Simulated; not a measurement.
# CH₂F₂Ge (charge +1, doublet): what the fields show

Input file:

```
basis:
  gaussian: {orbitals: def2-TZVPD}
crystal:
  periodic: [false, false, false]
  atoms:
    - {symbol: C, position_ang: [-0.926914, 0.873227, -0.791378]}
    - {symbol: F, position_ang: [-0.552763, 1.889588, -1.538263]}
    - {symbol: F, position_ang: [0.161016, -1.350295, 1.020707]}
    - {symbol: Ge, position_ang: [1.080992, -0.141209, 0.177736]}
    - {symbol: H, position_ang: [-1.403795, 1.145367, 0.173527]}
    - {symbol: H, position_ang: [-1.261896, -0.026078, -1.349539]}
total_charge: 1
magnetization: {spin_polarized: true, initial_magnetization: 1}
hamiltonian: {xc: {name: PBE0}}
output: {forces: true, orbitals: {seedname: orbitals}}
```

Run with:

```sh
dft run input.yaml --threads 1 --pin off --max-ram 2610MiB --events-out events.jsonl --progress --plain --runs-dir runs
```

Geometry: BLYP-D3(BJ)/def2-SVP.

Level of theory: isolated molecule in a Gaussian basis; Kohn-Sham density functional theory, functional PBE0.

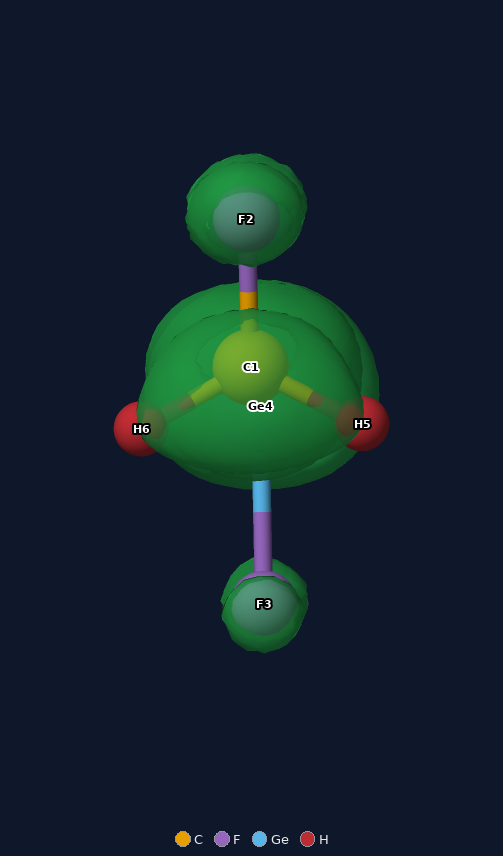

Figure 1. Isosurfaces of the spin density at +0.03 (green) and −0.03 e/Å³ (red), seen at an oblique angle.

**Describe the spin distribution.**

The unpaired spin (1 electron) lies mostly on C1 (about 0.4), Ge4 (about 0.3) and F2 (about 0.1), in electrons by Hirshfeld's partition.

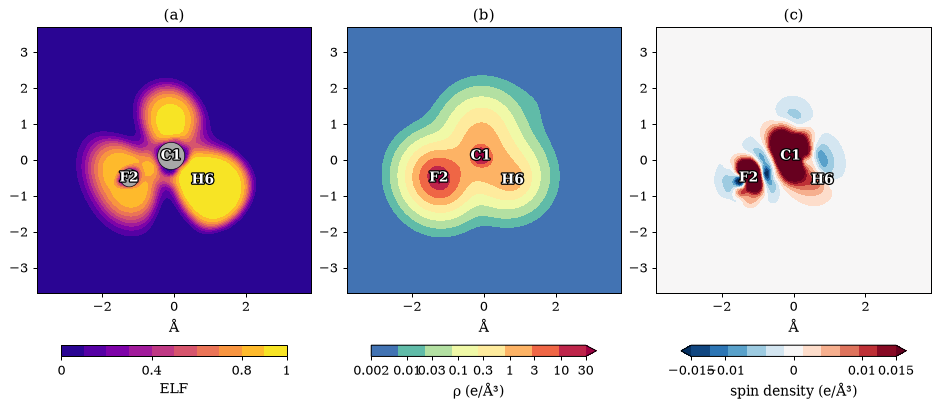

Figure 2. (a) electron localisation function; (b) electron density; (c) spin density (α minus β) on the plane of atoms F2, C1 and H6. Grey discs cover the atomic cores in the ELF map.

**What do the fields say about this system?**

- The plane passes through C, F and H nuclei.
- C–F (1.32 Å): the density is about 2.5 e/Å³ at the midpoint; the ELF peaks at about 0.85 between the atoms, as expected for a polar covalent bond.
- C–H (1.11 Å): ρ is about 2.1 e/Å³ halfway; the ELF climbs to about 1 towards the hydrogen, as it does in any bond to H (an ordinary covalent bond to hydrogen).
- The ELF also peaks beside F2, away from the bonds: non-bonding electrons, paired or unpaired.

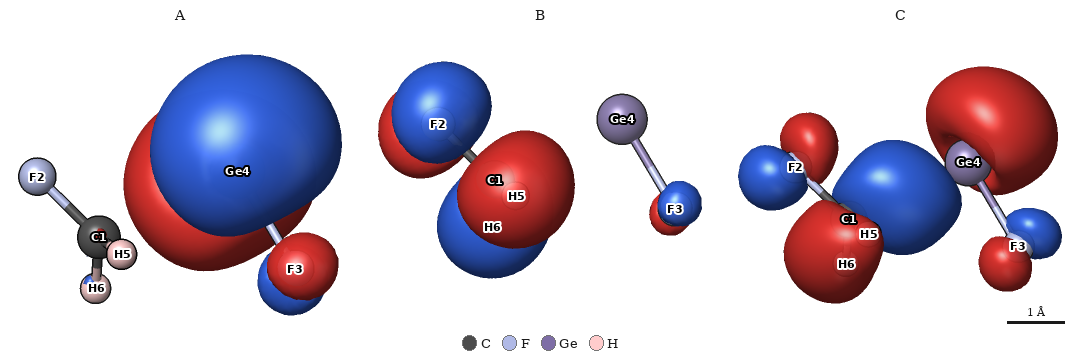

Figure 3. Three frontier orbitals at ±0.1 Å⁻³ᐟ² (red and blue are the two phases), in no order.

**Order the three orbitals by energy and name them. All are α orbitals.**

B is the HOMO−1 (α) (−16.78 eV). It lies mainly on F2 (about 50 %), C1 (about 25 %), H6 (about 10 %) and H5 (about 10 %). C is the HOMO (α) (−13.63 eV). Its weight (Hirshfeld) is mainly on C1 (about 35 %), Ge4 (about 35 %) and F2 (about 15 %). A is the LUMO (α) (−9.04 eV). Its weight (Hirshfeld) is mainly on Ge4 (about 90 %) and F3 (about 5 %).

**What is the gap between the highest occupied and lowest empty α orbitals?**

4.59 eV between the orbital energies.

The run behind this (6 atoms in its input) needed 29 s (wall time) on one thread of Arm Neoverse N1. The host was shared, and the program was a development build.
